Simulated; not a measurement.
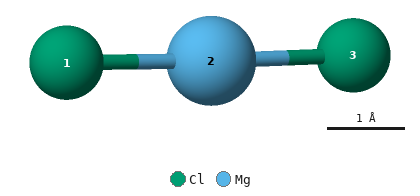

Fig. 1: The starting structure (ball-and-stick view, seen at a tilt; atoms are numbered from 1 in the order of the input). Sticks mark near contacts. Bond lengths as drawn: Cl–Mg 2.11 to 2.15 Å.

# MgCl2: geometry relaxation

The run: geometry relaxation of MgCl2. Method and program: CCSD(T)/pcseg-1, RHF.

The atoms were displaced at random from an optimised geometry. Figures and captions count atoms from 1; the log counts them from 0 in places.

**Input file**
```yaml
basis:
  gaussian:
    orbitals: pcseg-1.json
crystal:
  periodic: [false, false, false]
  atoms:
    - symbol: Cl
      position_ang: [0.444640, 2.026159, 0.532628]
    - symbol: Mg
      position_ang: [0.089763, -0.022950, -0.007279]
    - symbol: Cl
      position_ang: [-0.257313, -2.047928, -0.490916]
magnetization:
  spin_polarized: false
  initial_magnetization: 0
correlation:
  method: ccsd_t
scf:
  omitted_lower_state_checks: [cluster_reference]
relax: {}
```

Command:
```bash
dft run run.yaml --threads 1 --pin off --max-ram 2610MiB --events-out events.jsonl --progress --plain --runs-dir runs
```

**What the program printed**
```
The last accepted step is kept in runs//last_step.txt (removed where the run ends without a failure and the disk answers)
Functional definition: HF
  name "HF"
  exchange = exact_x
  correlation = 0
these checks for a lower state are left out or cut short: cluster_reference
471 factors; integrals over basis functions are off by at most 1.3e-4 eV
mean field evaluation 1: about -30439.2743 eV, gradient 1.7e1 eV
mean field evaluation 2: about -30439.3497 eV, gradient 1.8e1 eV
mean field evaluation 4: about -30440.4688 eV, gradient 8.4e-1 eV
mean field evaluation 8: about -30440.4846 eV, gradient 3.5e-3 eV
mean field -30440.48455694 eV, -1118.6671741661 hartree, gradient 2.8e-6 eV, S^2 0.000000; 0 other end points of the search recorded, 0 dependent functions left out
11 core orbitals not correlated: weight in the atoms' cores, before any rotation towards them, 1.000 or more for the frozen orbitals, at most 0.000 for the correlated occupied ones
reference -30440.48455694 eV, -1118.6671741661 hartree; 12, 12 occupied and 23, 23 virtual orbitals, 471 factors
second order -7.63650681 eV of doubles, -0.00000000 eV of singles
cycle   1  -8.13934752 eV  change   -5.0e-1 eV  update   4.5e-2
cycle   2  -8.24948231 eV  change   -1.1e-1 eV  update   1.3e-2
cycle   3  -8.26626680 eV  change   -1.7e-2 eV  update   5.5e-3
cycle   4  -8.26566289 eV  change    6.0e-4 eV  update   1.5e-3
cycle   5  -8.26498098 eV  change    6.8e-4 eV  update   3.2e-4
cycle   6  -8.26492071 eV  change    6.0e-5 eV  update   9.4e-5
cycle   7  -8.26494234 eV  change   -2.2e-5 eV  update   2.9e-5
cycle   8  -8.26494215 eV  change    1.9e-7 eV  update   7.0e-6
perturbative correction -0.13761272 eV, -0.0050571740 hartree
the calculation of the forces begins
relax step   1: F+E_penalty+E_count = -30448.88711181 eV  Δ(F+E_penalty+E_count) = +0.000e0 eV  max|allowed force component| = 1.670e0 eV/Å  Δτ_max = 0.0000 Å  (44 SCF iters, accepted)
these checks for a lower state are left out or cut short: starts, cluster_reference, orbital_swaps, neighbouring_geometries, increment
471 factors; integrals over basis functions are off by at most 1.3e-4 eV
mean field evaluation 16: about -30440.4519 eV, gradient 2.0e0 eV
mean field -30440.59560585 eV, -1118.6712551382 hartree, gradient 2.7e-6 eV, S^2 0.000000; 0 other end points of the search recorded, 0 dependent functions left out
11 core orbitals not correlated: weight in the atoms' cores, before any rotation towards them, 1.000 or more for the frozen orbitals, at most 0.000 for the correlated occupied ones
reference -30440.59560585 eV, -1118.6712551382 hartree; 12, 12 occupied and 23, 23 virtual orbitals, 471 factors
second order -7.65130617 eV of doubles, -0.00000000 eV of singles
cycle   1  -8.15287872 eV  change   -5.0e-1 eV  update   4.6e-2
cycle   2  -8.26502448 eV  change   -1.1e-1 eV  update   1.4e-2
cycle   3  -8.28396486 eV  change   -1.9e-2 eV  update   6.1e-3
cycle   4  -8.28322941 eV  change    7.4e-4 eV  update   1.6e-3
cycle   5  -8.28245677 eV  change    7.7e-4 eV  update   3.6e-4
cycle   6  -8.28237924 eV  change    7.8e-5 eV  update   1.1e-4
cycle   7  -8.28240569 eV  change   -2.6e-5 eV  update   3.4e-5
cycle   8  -8.28240647 eV  change   -7.8e-7 eV  update   8.3e-6
perturbative correction -0.14077627 eV, -0.0051734325 hartree
the calculation of the forces begins
relax step   2: F+E_penalty+E_count = -30449.01878859 eV  Δ(F+E_penalty+E_count) = -1.317e-1 eV  max|allowed force component| = 3.755e-1 eV/Å  Δτ_max = 0.0784 Å  (44 SCF iters, accepted)
these checks for a lower state are left out or cut short: starts, cluster_reference, orbital_swaps, neighbouring_geometries, increment
471 factors; integrals over basis functions are off by at most 1.3e-4 eV
mean field evaluation 32: about -30440.5982 eV, gradient 9.0e-3 eV
mean field -30440.59817116 eV, -1118.6713494115 hartree, gradient 2.8e-6 eV, S^2 0.000000; 0 other end points of the search recorded, 0 dependent functions left out
11 core orbitals not correlated: weight in the atoms' cores, before any rotation towards them, 1.000 or more for the frozen orbitals, at most 0.000 for the correlated occupied ones
reference -30440.59817116 eV, -1118.6713494115 hartree; 12, 12 occupied and 23, 23 virtual orbitals, 471 factors
second order -7.65632931 eV of doubles, -0.00000000 eV of singles
cycle   1  -8.15748848 eV  change   -5.0e-1 eV  update   4.7e-2
cycle   2  -8.27035471 eV  change   -1.1e-1 eV  update   1.4e-2
cycle   3  -8.29006560 eV  change   -2.0e-2 eV  update   6.3e-3
cycle   4  -8.28928399 eV  change    7.8e-4 eV  update   1.7e-3
cycle   5  -8.28847726 eV  change    8.1e-4 eV  update   3.8e-4
cycle   6  -8.28839281 eV  change    8.4e-5 eV  update   1.2e-4
cycle   7  -8.28842117 eV  change   -2.8e-5 eV  update   3.6e-5
cycle   8  -8.28842238 eV  change   -1.2e-6 eV  update   8.9e-6
cycle   9  -8.28842174 eV  change    6.4e-7 eV  update   2.4e-6
perturbative correction -0.14188477 eV, -0.0052141691 hartree
the calculation of the forces begins
relax step   3: F+E_penalty+E_count = -30449.02847766 eV  Δ(F+E_penalty+E_count) = -9.689e-3 eV  max|allowed force component| = 5.418e-2 eV/Å  Δτ_max = 0.0257 Å  (45 SCF iters, accepted)
these checks for a lower state are left out or cut short: starts, cluster_reference, orbital_swaps, neighbouring_geometries, increment
471 factors; integrals over basis functions are off by at most 1.3e-4 eV
mean field -30440.59727818 eV, -1118.6713165950 hartree, gradient 8.8e-6 eV, S^2 0.000000; 0 other end points of the search recorded, 0 dependent functions left out
11 core orbitals not correlated: weight in the atoms' cores, before any rotation towards them, 1.000 or more for the frozen orbitals, at most 0.000 for the correlated occupied ones
reference -30440.59727818 eV, -1118.6713165950 hartree; 12, 12 occupied and 23, 23 virtual orbitals, 471 factors
second order -7.65711562 eV of doubles, -0.00000000 eV of singles
cycle   1  -8.15821087 eV  change   -5.0e-1 eV  update   4.7e-2
cycle   2  -8.27119205 eV  change   -1.1e-1 eV  update   1.4e-2
cycle   3  -8.29102590 eV  change   -2.0e-2 eV  update   6.4e-3
cycle   4  -8.29023607 eV  change    7.9e-4 eV  update   1.7e-3
cycle   5  -8.28942400 eV  change    8.1e-4 eV  update   3.8e-4
cycle   6  -8.28933895 eV  change    8.5e-5 eV  update   1.2e-4
cycle   7  -8.28936774 eV  change   -2.9e-5 eV  update   3.6e-5
cycle   8  -8.28936889 eV  change   -1.2e-6 eV  update   9.0e-6
cycle   9  -8.28936823 eV  change    6.6e-7 eV  update   2.4e-6
perturbative correction -0.14205989 eV, -0.0052206047 hartree
the calculation of the forces begins
relax step   4: F+E_penalty+E_count = -30449.02870629 eV  Δ(F+E_penalty+E_count) = -2.286e-4 eV  max|allowed force component| = 1.397e-3 eV/Å  Δτ_max = 0.0068 Å  (36 SCF iters, accepted)
these checks for a lower state are left out or cut short: cluster_reference
471 factors; integrals over basis functions are off by at most 1.3e-4 eV
mean field -30440.59727818 eV, -1118.6713165950 hartree, gradient 8.8e-6 eV, S^2 0.000000; 1 other end points of the search recorded, 0 dependent functions left out
11 core orbitals not correlated: weight in the atoms' cores, before any rotation towards them, 1.000 or more for the frozen orbitals, at most 0.000 for the correlated occupied ones
reference -30440.59727818 eV, -1118.6713165950 hartree; 12, 12 occupied and 23, 23 virtual orbitals, 471 factors
second order -7.65711562 eV of doubles, -0.00000000 eV of singles
cycle   1  -8.15821087 eV  change   -5.0e-1 eV  update   4.7e-2
cycle   2  -8.27119205 eV  change   -1.1e-1 eV  update   1.4e-2
cycle   3  -8.29102590 eV  change   -2.0e-2 eV  update   6.4e-3
cycle   4  -8.29023607 eV  change    7.9e-4 eV  update   1.7e-3
cycle   5  -8.28942400 eV  change    8.1e-4 eV  update   3.8e-4
cycle   6  -8.28933895 eV  change    8.5e-5 eV  update   1.2e-4
cycle   7  -8.28936774 eV  change   -2.9e-5 eV  update   3.6e-5
cycle   8  -8.28936890 eV  change   -1.2e-6 eV  update   9.0e-6
cycle   9  -8.28936823 eV  change    6.7e-7 eV  update   2.4e-6
perturbative correction -0.14205989 eV, -0.0052206048 hartree
the calculation of the forces begins
mean field evaluation 64: about -30440.4715 eV, gradient 7.2e-1 eV
```

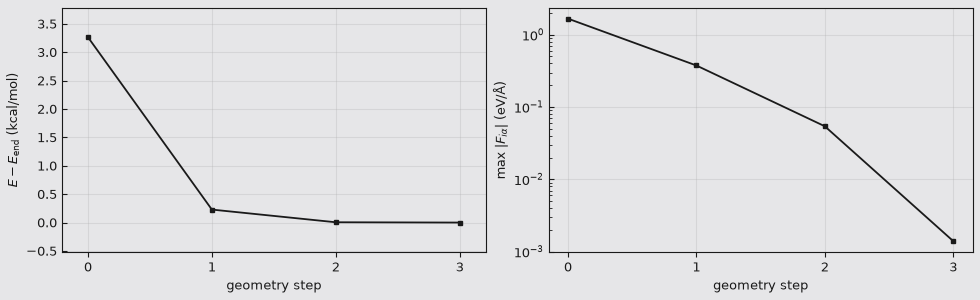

Fig. 2: Progress of the relaxation, step by step (the first geometry is step 0 here and step 1 in the log).

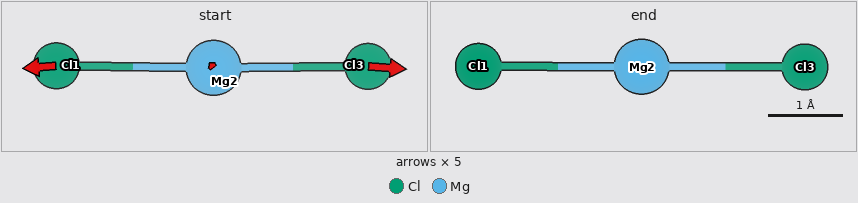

Fig. 3: Before (left) and after (right) the relaxation, at one scale (ball-and-stick view, seen at a tilt). The red arrows give the displacements, magnified 5 times. The largest move after the best rigid fit is that of Cl3, 0.11 Å. By element the largest moves are Cl 0.11 Å, Mg 0.02 Å. Among the contacts that change: Mg2–Cl3 2.111 → 2.231 Å, Cl1–Mg2 2.149 → 2.231 Å. Over 3 geometry steps the energy falls by 3.27 kcal/mol. Largest force component: 1.7 eV/Å at the start, 0.0014 eV/Å at the end. (Atoms are counted from 1 in the order of the input.)

```
Total energy: -30449.02870629 eV, -1118.9811658634 hartree
Atom 0 at     0.460144     2.119567     0.547967 Å, force    -0.000201    -0.001020    -0.000600 eV/Å
Atom 1 at     0.092347    -0.014765     0.010954 Å, force    -0.000015    -0.000377     0.000594 eV/Å
Atom 2 at    -0.275401    -2.149521    -0.524488 Å, force     0.000216     0.001397     0.000007 eV/Å
Dipole moment:    -0.000028     0.000251    -0.000915 e Å
Checks for a lower state left out: cluster_reference
```

**Trajectory as extended XYZ (Å, eV, eV/Å), 4 frames, from step=1 to step=4**
```
3
Properties=species:S:1:pos:R:3:forces:R:3 step=1 energy=-30448.88711
Cl    0.4446    2.0262    0.5326    0.1854   1.0755   0.2719
Mg    0.0898   -0.0230   -0.0073    0.1017   0.5948   0.1387
Cl   -0.2573   -2.0479   -0.4909   -0.2871  -1.6703  -0.4105
3
Properties=species:S:1:pos:R:3:forces:R:3 step=2 energy=-30449.01879
Cl    0.4558    2.0921    0.5470    0.0484   0.2835   0.0658
Mg    0.0915   -0.0144   -0.0009    0.0166   0.0920   0.0331
Cl   -0.2703   -2.1224   -0.5117   -0.0650  -0.3755  -0.0989
3
Properties=species:S:1:pos:R:3:forces:R:3 step=3 energy=-30449.02848
Cl    0.4597    2.1154    0.5504    0.0046   0.0288   0.0028
Mg    0.0920   -0.0139    0.0043    0.0050   0.0254   0.0152
Cl   -0.2746   -2.1462   -0.5202   -0.0096  -0.0542  -0.0179
3
Properties=species:S:1:pos:R:3:forces:R:3 step=4 energy=-30449.02871
Cl    0.4601    2.1196    0.5480   -0.0002  -0.0010  -0.0006
Mg    0.0923   -0.0148    0.0110    0.0000  -0.0004   0.0006
Cl   -0.2754   -2.1495   -0.5245    0.0002   0.0014   0.0000
```

**Key numbers**

| quantity | value |
| --- | --- |
| outcome | converged |
| total energy | −1118.981166 hartree |
| SCF energy | −1118.671317 hartree |
| MP2 energy | −1118.952710 hartree |
| CCSD energy | −1118.975945 hartree |
| correlation energy | −0.309849 hartree |
| (T) correction | −0.005221 hartree |
| basis functions | 46 |
| largest force | 0.001 eV/Å |
| T1 diagnostic | 0.006 |
| SCF solution under orbital rotations | stable |
| hardware | 1 thread of Arm Neoverse V1, 24 GiB of memory available, shared host |
| wall time | 8.4 s |
| peak memory | 0.13 GiB |
